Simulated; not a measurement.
**Cl₂GeH₂O···AlH₃O: density, localisation and related maps**

Input file:

```
crystal:
  periodic: [false, false, false]
  atoms:
    - { symbol: Ge, position_ang: [-0.08654, 0.174602, 0.000268] }
    - { symbol: O, position_ang: [-0.095553, 0.143595, 1.756735] }
    - { symbol: H, position_ang: [-0.92243, 0.349873, 2.17544] }
    - { symbol: Cl, position_ang: [1.87208, 0.441816, -0.7564] }
    - { symbol: H, position_ang: [-0.987951, 1.292066, -0.494604] }
    - { symbol: Cl, position_ang: [-1.03149, -1.622584, -0.815526] }
    - { symbol: O, position_ang: [1.352198, -2.141939, 1.192059] }
    - { symbol: Al, position_ang: [0.444789, -3.51967, 0.743157] }
    - { symbol: H, position_ang: [0.993439, -4.394969, -0.441157] }
    - { symbol: H, position_ang: [-0.697747, -4.02986, 1.711349] }
    - { symbol: H, position_ang: [1.231206, -1.610631, 1.990378] }
basis:
  gaussian: { orbitals: def2-SVP }
hamiltonian:
  xc: hf
relax:
  f_tol: 0.03
  max_steps: 50
output:
  orbitals: {}
```

Command:

```sh
dft run input.yaml --threads 4 --pin off --max-ram 5120MiB --backend cpu --events-out ev --progress --plain --runs-dir out
```

The fields are those of the relaxed geometry.

Theory: RHF/def2-SVP.

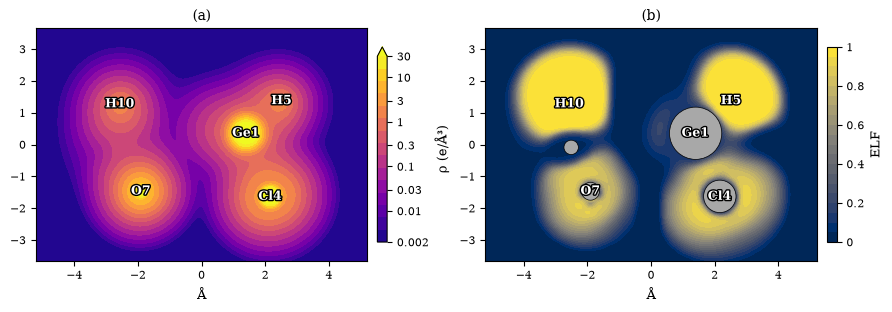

Figure 1. (a) electron density; (b) ELF on the plane of atoms Cl4, Ge1 and H5. Grey discs cover the atomic cores in the ELF map.

### What do the fields say about this system?

The section cuts through Ge, Cl, H and O sites. Ge–Cl (2.12 Å): the density is about 0.79 e/Å³ at the midpoint; the ELF peaks at about 0.85 in the valence shell of Cl, 0.8 Å from its nucleus, and is about 0.70 at the midpoint. Ge–H (1.51 Å): ρ is about 1.1 e/Å³ halfway; the ELF climbs to about 1 towards the hydrogen. The ELF also peaks beside Cl4 and O7, away from the bonds: lone-pair regions.

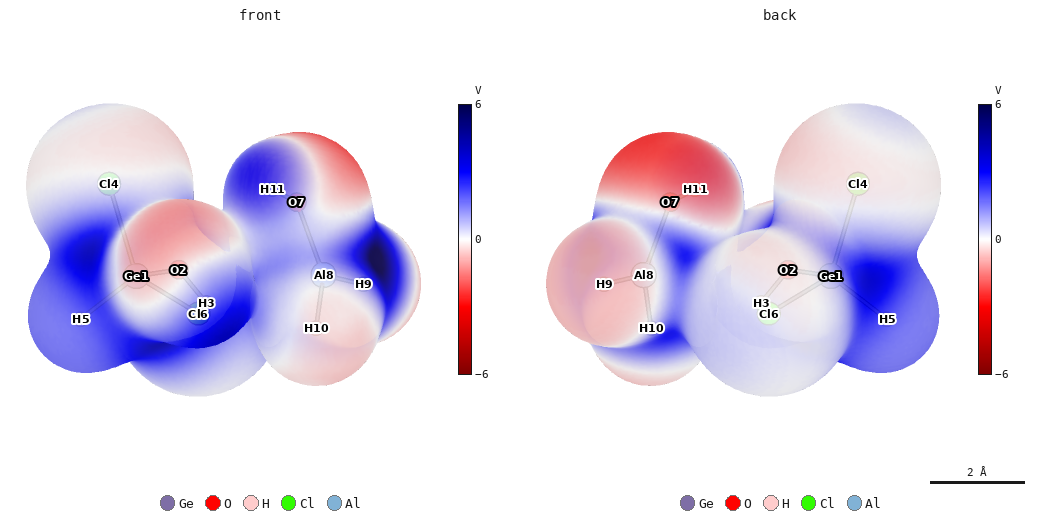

Figure 2. The electrostatic potential painted on the density surface at 0.004 e/bohr³, seen from the front and from behind; red is negative and blue positive.

### Which sites attract a positive test charge, and which a negative one?

A positive charge is drawn to the negative regions and a negative charge to the positive ones. The most negative region (about −2.4 V) lies over O7, the most positive (about +5.2 V) over Al8. Cl4 shows a σ-hole: about +0.4 V at the tip opposite its bond, against about −0.2 V on its flanks. O7 is a likely acceptor of a hydrogen bond.

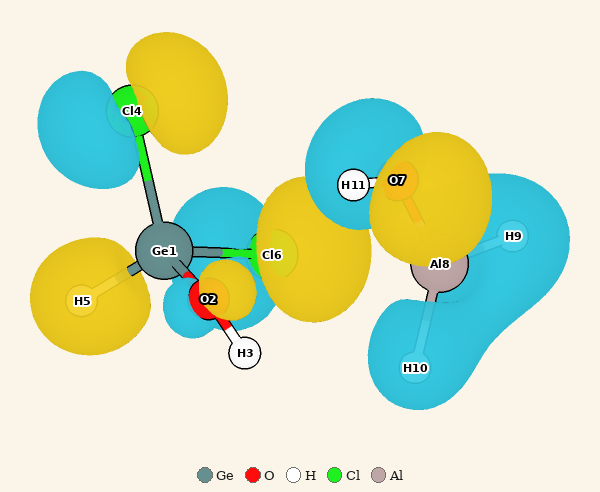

Figure 3. The HOMO−1 at ±0.08 Å⁻³ᐟ² (yellow and cyan are the two phases), seen at a tilt.

### Where does this orbital lie, and at what energy?

By Hirshfeld shares it lies mainly on O7 (about 30 %), Cl6 (about 20 %), Cl4 (about 15 %), Al8 (about 10 %) and H9 (about 5 %). Its energy is −12.75 eV.

The run behind this (11 atoms in its input) took 65 s (wall time) on 4 threads of Arm Neoverse V2, with a peak memory of 0.38 GiB. The host was shared with other jobs. The program was a development build.
